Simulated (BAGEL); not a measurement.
# HF/3-21G (density fitting with qzvpp-jkfit) run of CH4Se (SMILES C[SeH])

What is the vertical electron affinity of CH4Se at HF/3-21G (density fitting with qzvpp-jkfit)? 

The calculation is run with BAGEL 1.2.2.

4 further runs of the same task are left out: 2 that didn't finish, 2 set aside as unsound or not needed. Runs told in other sessions of the task aren't counted.

**1. The structure to begin with**

The species is CH4Se (6 atoms), meant as a singlet with charge 0. SMILES: `C[SeH]`. Geometry: relaxed at PBE0-D4/def2-TZVP.

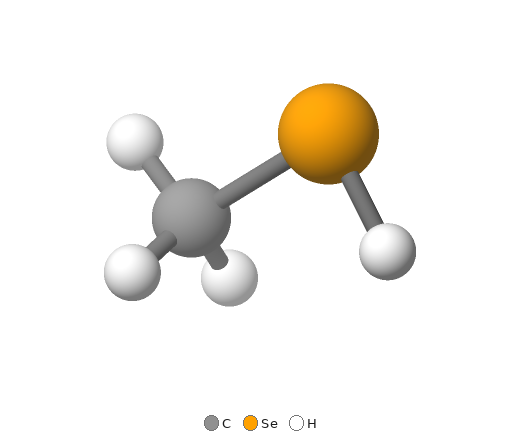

Viewed from a chosen angle; carbon grey, selenium orange, hydrogen white.

**2. A single-point energy at HF/3-21G (density fitting with qzvpp-jkfit)**

Input file hf.json:

```json
{ "bagel": [

{
  "title": "molecule",
  "basis": "3-21g",
  "df_basis": "qzvpp-jkfit",
  "angstrom": true,
  "geometry": [
    { "atom": "C", "xyz": [   -0.134400,   -0.353500,   -0.393800 ] },
    { "atom": "Se", "xyz": [    0.854300,    0.256800,    1.170700 ] },
    { "atom": "H", "xyz": [   -1.197900,   -0.413200,   -0.174800 ] },
    { "atom": "H", "xyz": [    0.243900,   -1.350000,   -0.617200 ] },
    { "atom": "H", "xyz": [    0.051300,    0.300400,   -1.242700 ] },
    { "atom": "H", "xyz": [    0.182800,    1.559600,    1.257800 ] }
  ]
},
{
  "title": "hf"
},
{
  "title": "print",
  "file": "orbitals.molden",
  "orbitals": true
}

]}
```

Command:

```console
$ BAGEL_NUM_THREADS=1 BAGEL hf.json > hf.out
```

Log:

```text
* using 1 threads per process

  ===============================================================
  ===============================================================

  *** Geometry ***

  { "atom" : "C", "xyz" : [     -0.253979,     -0.668018,     -0.744174 ] },
  { "atom" : "Se", "xyz" : [      1.614393,      0.485282,      2.212302 ] },
  { "atom" : "H", "xyz" : [     -2.263703,     -0.780835,     -0.330324 ] },
  { "atom" : "H", "xyz" : [      0.460904,     -2.551130,     -1.166339 ] },
  { "atom" : "H", "xyz" : [      0.096943,      0.567674,     -2.348363 ] },
  { "atom" : "H", "xyz" : [      0.345442,      2.947217,      2.376898 ] },

  Number of auxiliary basis functions:      413

  Since a DF basis is specified, we compute 2- and 3-index integrals:
    o Being stored without compression. Storage requirement is 0.005 GB

  Number of basis functions:       39
  Number of electrons      :       44

    * METHOD: MOLECULE                             0.18

  *** RHF ***

  === Nuclear Repulsion ===
   100.4727446014

      * DIIS with orbital gradients will be used.

  === RHF iteration (3-21g) ===
      0      -2428.41645162          0.01265234           0.03
      1      -2428.43945377          0.00286233           0.03
      2      -2428.44085777          0.00123871           0.03
      3      -2428.44105129          0.00009995           0.03
      4      -2428.44105546          0.00002370           0.03
      5      -2428.44105575          0.00000487           0.03
      6      -2428.44105576          0.00000102           0.03
      7      -2428.44105576          0.00000012           0.03
      8      -2428.44105576          0.00000003           0.03
      9      -2428.44105576          0.00000001           0.03
     10      -2428.44105576          0.00000000           0.03
    * SCF iteration converged.

    * Permanent dipole moment:
           (    0.395864,    -0.065259,     0.419079) a.u.

    * METHOD: HF                                   0.47

    * METHOD: PRINT                                0.01

  ===============================================================
```

It took 0.78 s on 1 thread of Arm Neoverse N1, shared host.

**3. The doublet anion at the same level**

Input file input.json:

```json
{ "bagel": [

{
  "title": "molecule",
  "basis": "3-21g",
  "df_basis": "qzvpp-jkfit",
  "angstrom": "true",
  "geometry": [
    { "atom": "C", "xyz": [   -0.134400,   -0.353500,   -0.393800 ] },
    { "atom": "Se", "xyz": [    0.854300,    0.256800,    1.170700 ] },
    { "atom": "H", "xyz": [   -1.197900,   -0.413200,   -0.174800 ] },
    { "atom": "H", "xyz": [    0.243900,   -1.350000,   -0.617200 ] },
    { "atom": "H", "xyz": [    0.051300,    0.300400,   -1.242700 ] },
    { "atom": "H", "xyz": [    0.182800,    1.559600,    1.257800 ] }
  ]
},
{ "title": "uhf", "charge": -1, "nopen": 1 },
{ "title": "print", "file": "orbitals.molden", "orbitals": "true" }

]}
```

Command:

```console
$ BAGEL_NUM_THREADS=1 BAGEL input.json > input.out
```

Log:

```text
* using 1 threads per process

  ===============================================================
  ===============================================================

  *** Geometry ***

  { "atom" : "C", "xyz" : [     -0.253979,     -0.668018,     -0.744174 ] },
  { "atom" : "Se", "xyz" : [      1.614393,      0.485282,      2.212302 ] },
  { "atom" : "H", "xyz" : [     -2.263703,     -0.780835,     -0.330324 ] },
  { "atom" : "H", "xyz" : [      0.460904,     -2.551130,     -1.166339 ] },
  { "atom" : "H", "xyz" : [      0.096943,      0.567674,     -2.348363 ] },
  { "atom" : "H", "xyz" : [      0.345442,      2.947217,      2.376898 ] },

  Number of auxiliary basis functions:      413

  Since a DF basis is specified, we compute 2- and 3-index integrals:
    o Being stored without compression. Storage requirement is 0.005 GB

  Number of basis functions:       39
  Number of electrons      :       44

    * METHOD: MOLECULE                             0.18

  *** Open-shell HF ***

  === Nuclear Repulsion ===
   100.4727446014

      * DIIS with orbital gradients will be used.

  === UHF iteration (3-21g) ===
      0      -2428.23017624          0.03760211           0.06
      1      -2428.28278773          0.01359616           0.06
      2      -2428.29027142          0.00679759           0.06
      3      -2428.29218822          0.00069579           0.06
      4      -2428.29267216          0.00038739           0.06
      5      -2428.29290386          0.00031878           0.06
      6      -2428.29322905          0.00024137           0.06
      7      -2428.29334552          0.00019544           0.06
      8      -2428.29355492          0.00006489           0.06
      9      -2428.29357834          0.00003780           0.06
     10      -2428.29358531          0.00001504           0.06
     11      -2428.29358650          0.00000757           0.06
     12      -2428.29358671          0.00000426           0.06
     13      -2428.29358683          0.00000111           0.06
     14      -2428.29358683          0.00000040           0.06
     15      -2428.29358683          0.00000012           0.06
     16      -2428.29358683          0.00000005           0.06
     17      -2428.29358683          0.00000003           0.06
     18      -2428.29358683          0.00000001           0.06
     19      -2428.29358683          0.00000001           0.06
    * SCF iteration converged.

    * S^2 (UHF) is 0.7617

    * Permanent dipole moment:
           (    0.193312,     0.119422,     0.305998) a.u.

    * METHOD: UHF                                  1.32

    * METHOD: PRINT                                0.01

  ===============================================================
```

It took 1.6 s on 1 thread of Arm Neoverse N1, shared host.

**4. Summary of results**

At HF/3-21G (density fitting with qzvpp-jkfit):

| quantity | value |
| --- | --- |
| singlet CH4Se: total energy | -2428.44106 Eh |
| singlet CH4Se: dipole moment | 1.47 D |
| singlet CH4Se: HOMO energy | -9.02 eV |
| singlet CH4Se: LUMO energy | 4.52 eV |
| singlet CH4Se: HOMO–LUMO gap | 13.53 eV |
| doublet anion: total energy | -2428.29359 Eh |
| doublet anion: ⟨S²⟩ | 0.762 |
| vertical electron affinity (to the doublet anion) | -4.013 eV |

The anion lies 4.01 eV (93 kcal/mol) above the neutral: the electron isn't bound at this level, and such a value depends on the basis. Without diffuse functions anions come out too high. Hartree–Fock misses the correlation that binds many anions.
